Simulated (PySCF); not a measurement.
# C2H6Si: EPR calculation

System: C2H6Si, multiplicity 3.
Method: UKS BHandHLYP, IGLO-III on C Si, pcH-1 on H, non-relativistic, mean-field spin-orbit, GIAO (PySCF 2.14.0).

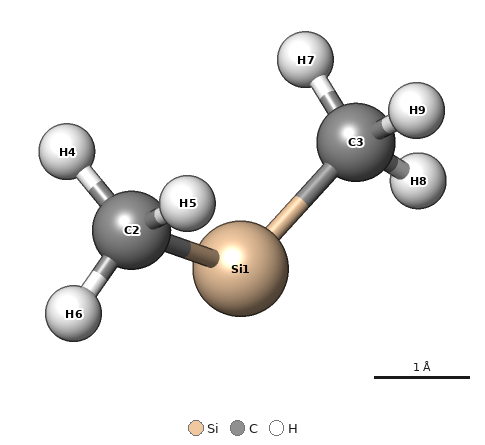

**Figure 1.** The structure as given in the input (ball-and-stick view, seen at a tilt; atoms are numbered from 1 in the order of the input).

**Input**
```
{"job": {"kind": "epr", "xc": "BHandHLYP"}, "charge": 0, "multiplicity": 3}
Si    -0.478836     0.323074    -0.792326
C      0.730506    -1.129753    -0.931221
C     -0.736763     1.122773     0.906202
H      0.387865    -1.987780    -0.329975
H      1.734682    -0.831837    -0.587225
H      0.813501    -1.459454    -1.977472
H     -1.204197     0.418175     1.612795
H     -1.393467     2.000742     0.816491
H      0.226954     1.460333     1.323103
```

The first line tells a small driver script what to run in PySCF; the rest is the geometry in Å.

Machine: 1 CPU thread, shared host.

Launch command:
```bash
OMP_NUM_THREADS=1 python <driver script> task.json out
```

**Output**
```
UKS, coarse grid
  cycle   1  E = -369.17830096  |g| = 2.10e-01
  cycle   2  E = -369.19516021  |g| = 1.48e-01
  cycle   3  E = -369.20620875  |g| = 2.78e-02
  cycle   4  E = -369.20697071  |g| = 5.69e-03
  cycle   5  E = -369.20702498  |g| = 2.22e-03
  cycle   6  E = -369.20703499  |g| = 5.60e-04
  cycle   7  E = -369.20703596  |g| = 1.96e-04
UKS, final grid
  cycle   1  E = -369.20703875  |g| = 9.64e-05
  cycle   2  E = -369.20703876  |g| = 5.43e-05
  cycle   3  E = -369.20703876  |g| = 2.53e-05
E = -369.20703876 Eh   <S^2> = 2.0025 (exact 2.0000)
g shifts (ppm)      1          2          3
  rmc          -135       -135       -135
  gc             30         40         18
  oz_so        -954        862       1066
  total       -1059        767        950
hyperfine (MHz)  atom isotope    a_iso     a_fc   dipolar eigenvalues
    0  29Si    -458.36    -459.73    -69.75    -16.91     86.66
    1   13C      36.23      36.21     -5.24     -4.65      9.89
    2   13C      36.19      36.17     -5.24     -4.63      9.88
    3    1H      34.32      34.32     -4.53     -0.79      5.32
    4    1H      33.16      33.16     -4.49     -0.75      5.23
    5    1H      -0.39      -0.40     -4.20     -3.15      7.35
    6    1H      34.59      34.59     -4.55     -0.82      5.37
    7    1H      -0.19      -0.19     -4.21     -3.15      7.36
    8    1H      32.83      32.83     -4.45     -0.73      5.18
zero-field splitting (cm-1)  D = -0.3022  E = -0.0406  (spin-spin -0.1713, spin-orbit -0.4699)
```

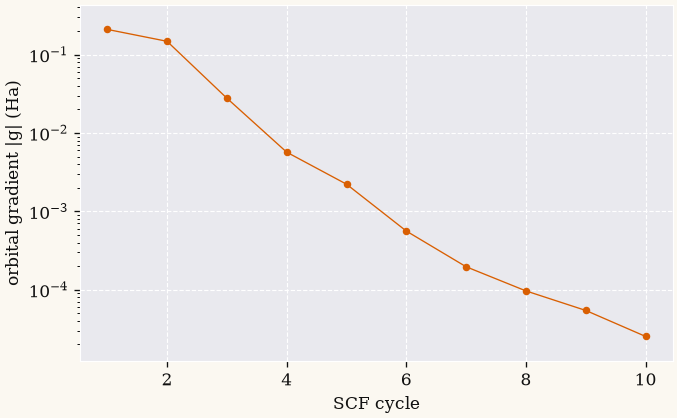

**Figure 2.** Convergence of the self-consistent field: orbital gradient |g| against the SCF cycle. All cycles printed in the log are drawn one after another.

**Key numbers**

```csv
quantity,value
outcome,converged
total energy,−369.207039 hartree
⟨S²⟩,2.003
isotropic g,2.0025
wall time,19 s
peak memory,0.53 GiB
```

Hardware used: one thread of Arm Neoverse V1. The machine was shared with other jobs.
